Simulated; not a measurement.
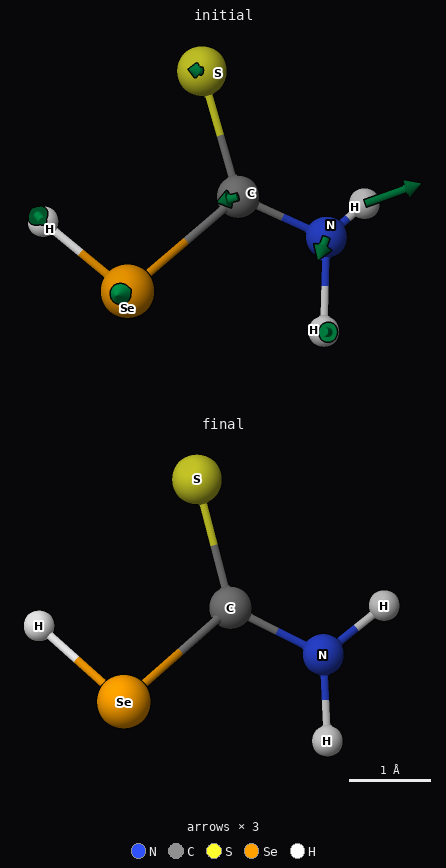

The structure of CH$_{3}$NSSe (multiplicity 3) before (top) and after (bottom) a relaxation, at one scale. The green arrows give the displacements, 3 times their true length.

The picture is a ball-and-stick view, seen at a tilt.

Theory: UKS rPW86-PBE-rvv10/def2-TZVPP.

Input
```yaml
crystal:
  periodic: [false, false, false]
  atoms:
    - {symbol: N, position_ang: [-0.800718, 0.364020, 0.795537]}
    - {symbol: C, position_ang: [0.053358, -0.322494, 0.267533]}
    - {symbol: S, position_ang: [1.124202, -1.370650, 0.934390]}
    - {symbol: Se, position_ang: [0.628604, 0.394351, -1.604968]}
    - {symbol: H, position_ang: [-0.861341, 0.265734, 1.436332]}
    - {symbol: H, position_ang: [-1.365369, 1.065892, 0.003901]}
    - {symbol: H, position_ang: [1.552136, -0.595047, -1.849975]}
basis:
  gaussian: {orbitals: def2-TZVPP}
magnetization: {spin_polarized: true, initial_magnetization: 2}
hamiltonian: {xc: {name: rPW86-PBE}, dispersion: rvv10, pseudopotentials: {relativity: none}}
relax: {f_tol: 0.001, max_steps: 3}
```

Run as
```bash
dft run in.yaml --threads 2 --pin off --events-out ev --progress --plain --max-ram 4352MiB
```

Summarise the run.

The relaxation stopped without meeting its thresholds, so the last structure isn't shown to be converged. The input was poor on purpose: steps. The largest move after the best rigid fit is that of H5, 0.26 Å. Largest moves by element: H 0.26 Å, Se 0.22 Å, N 0.12 Å, C 0.10 Å, S 0.07 Å. Among the contacts that change: N1–H5 0.651 → 0.995 Å, Se4–H7 1.375 → 1.499 Å, N1–H6 1.199 → 1.085 Å, C2–Se4 2.086 → 2.184 Å. Bond angles that change, for instance: C2–Se4–H7 95.6° → 84.5°, H5–N1–H6 134.0° → 126.1°, C2–N1–H6 112.0° → 119.4°. Over 2 geometry steps the energy falls by 799.7 kJ/mol. The largest force component goes from 59 to 1.7 eV/Å. Cost: 68 s on 2 threads of Arm Neoverse V1, on a shared host.
